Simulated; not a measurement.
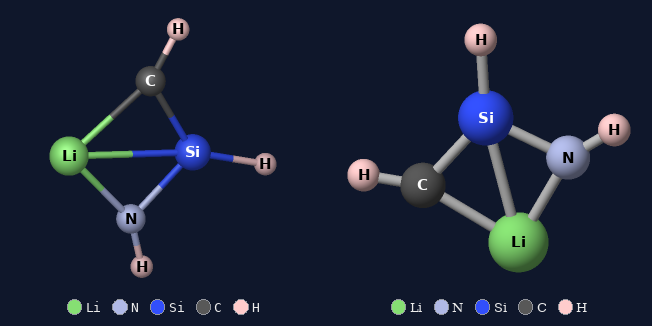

Both panels show the same species.

State: neutral, doublet. Computed geometry: PBE-D4/def2-SVP optimisation. No frequency run is at hand to confirm it as a minimum.

> Which formula does it have?

CH3LiNSi, 7 atoms: 1 carbon, 3 hydrogen, 1 lithium, 1 nitrogen and 1 silicon.

> How many sets of symmetry-equivalent atoms are there?

7: 1 Li, 1 N, 1 Si, 1 C, 1 H, 1 H, 1 H.

Run time: the calculation behind this (7 atoms in its input) took 2 min of wall time on 2 threads of Arm Neoverse V2. The host was shared with other jobs. The program was a development build.
